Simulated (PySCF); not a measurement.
C4H6FNO: NMR shielding calculation

The run: NMR shielding calculation of C4H6FNO. Method and program: GIAO PBE0/pcSseg-1 NMR shielding, non-relativistic, gas phase (PySCF 2.14.0).

The geometry comes from this level: GFN2-xTB, MD frame at 425 fs, 300 K. It belongs to a series of runs on one base structure; here: MD frame at 425 fs, 300 K. Figures and captions count atoms from 1; the log counts them from 0 in places.

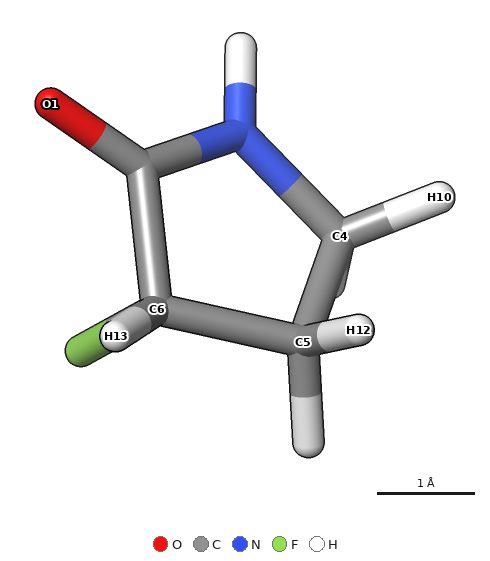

*The structure as given in the input (stick view, seen at a tilt; atoms are numbered from 1 in the order of the input).*

Bond lengths as drawn: C–C 1.50 to 1.58 Å, C–F 1.40 Å, C–H 1.04 to 1.11 Å, C–N 1.38 to 1.49 Å, C–O 1.18 Å and H–N 1.01 Å.

The input:
```
{"job": {"kind": "nmr", "xc": "PBE0", "basis": "pcSseg-1", "pop": false}, "charge": 0, "multiplicity": 1}
O      0.208300     2.126700     0.708700
C     -0.238400     1.032600     0.651100
N     -1.252100     0.492800     1.421300
C     -1.571100    -0.929000     1.097700
C     -0.713100    -1.220500    -0.194300
C      0.383700    -0.106500    -0.105300
F      1.312900    -0.437600     0.895000
H     -1.701600     1.002900     2.168900
H     -1.189400    -1.606800     1.883800
H     -2.656100    -1.072300     0.924600
H     -0.208100    -2.203900    -0.168300
H     -1.292800    -1.109600    -1.050100
H      0.861500     0.216400    -1.006500
```

The first line tells a small driver script what to run in PySCF; the rest is the geometry in Å.

Hardware: 1 CPU thread, shared host.

Command:
```bash
OMP_NUM_THREADS=1 python <driver script> task.json out
```

Output:
```
coarse grid: 11304 points
cycle   1  E = -385.1785202020  dE =  1.131e+00  |g| = 9.047e-01  |ddm| = 3.193e+00
cycle   2  E = -384.7029129689  dE =  4.756e-01  |g| = 1.825e+00  |ddm| = 2.282e+00
cycle   3  E = -385.3246937072  dE = -6.218e-01  |g| = 2.066e-01  |ddm| = 1.723e+00
cycle   4  E = -385.3315837965  dE = -6.890e-03  |g| = 9.486e-02  |ddm| = 1.975e-01
cycle   5  E = -385.3330496347  dE = -1.466e-03  |g| = 2.160e-02  |ddm| = 6.748e-02
cycle   6  E = -385.3331503800  dE = -1.007e-04  |g| = 5.550e-03  |ddm| = 2.113e-02
cycle   7  E = -385.3331564676  dE = -6.088e-06  |g| = 1.119e-03  |ddm| = 4.243e-03
final grid: 110872 points
cycle   8  E = -385.3915381093  dE = -1.794e-05  |g| = 1.341e-02  |ddm| = 2.677e-02
cycle   9  E = -385.3914444270  dE =  9.368e-05  |g| = 2.612e-02  |ddm| = 2.775e-02
cycle  10  E = -385.3915724367  dE = -1.280e-04  |g| = 1.982e-03  |ddm| = 1.920e-02
cycle  11  E = -385.3915732744  dE = -8.377e-07  |g| = 3.460e-04  |ddm| = 1.576e-03
cycle  12  E = -385.3915732915  dE = -1.716e-08  |g| = 1.520e-04  |ddm| = 3.619e-04
cycle  13  E = -385.3915732952  dE = -3.661e-09  |g| = 3.078e-05  |ddm| = 1.055e-04
cycle  14  E = -385.3915732954  dE = -1.703e-10  |g| = 8.162e-06  |ddm| = 3.101e-05
```

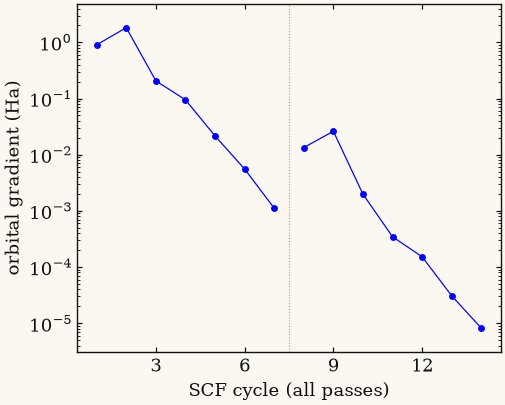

*Convergence of the self-consistent field: orbital gradient against the SCF cycle. The dotted line marks the change from a coarse to the final integration grid.*

The first 7 cycles use a coarse grid, the final grid takes over at cycle 8, and the field converges after 14 cycles in all.

```
converged SCF energy = -385.3915732954

GIAO shielding tensors (ppm)
atom      isotropic    diamagn.    paramagn.     s11        s22        s33       span
  0 O      -51.957     399.084    -451.042   -321.374   -185.117    350.619    671.993
  1 C       15.689     247.753    -232.064    -74.621     53.367     68.322    142.943
  2 N      142.244     328.415    -186.171     45.344    143.124    238.264    192.920
  3 C      137.928     243.874    -105.946    113.748    129.066    170.970     57.221
  4 C      152.657     249.197     -96.540    139.863    150.731    167.377     27.514
  5 C       92.962     244.886    -151.924     59.794     95.845    123.246     63.452
  6 F      367.122     474.751    -107.629    319.688    383.584    398.095     78.407
  7 H       27.392      31.145      -3.753     22.517     24.467     35.191     12.675
  8 H       27.321      27.592      -0.271     23.461     25.447     33.054      9.593
  9 H       27.712      27.002       0.710     23.246     26.069     33.821     10.574
 10 H       28.976      28.903       0.073     25.893     26.282     34.751      8.857
 11 H       30.651      31.445      -0.793     26.299     28.876     36.779     10.479
 12 H       27.464      30.634      -3.170     24.243     27.078     31.069      6.826
```

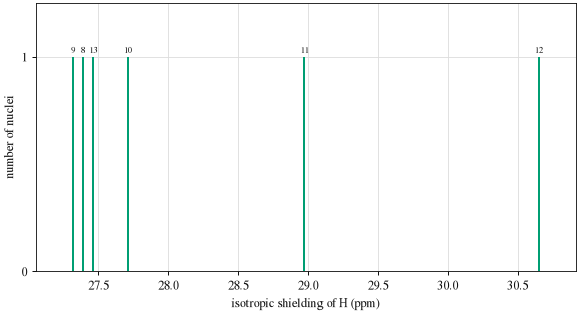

*Isotropic shieldings of the hydrogen nuclei in this fixed geometry, labelled by atom number; shielding grows to the right, so chemical shift grows to the left.*

The least shielded is H9 (27.3 ppm), the most shielded H12 (30.7 ppm).

Key numbers:

| quantity | value |
| --- | --- |
| outcome | converged |
| total energy | −385.391573 hartree |
| HOMO | −7.34 eV |
| LUMO | 0.51 eV |
| dipole moment | 4.50 D |
| isotropic shielding, O | −52.0 ppm |
| isotropic shielding, C | 15.7 to 152.7 ppm |
| isotropic shielding, N | 142.2 ppm |
| isotropic shielding, F | 367.1 ppm |
| isotropic shielding, H | 27.3 to 30.7 ppm |
| wall time | 9.7 s |
| peak memory | 0.73 GiB |

Hardware: one thread of Intel Xeon 6975P-C. The machine was shared with other jobs.
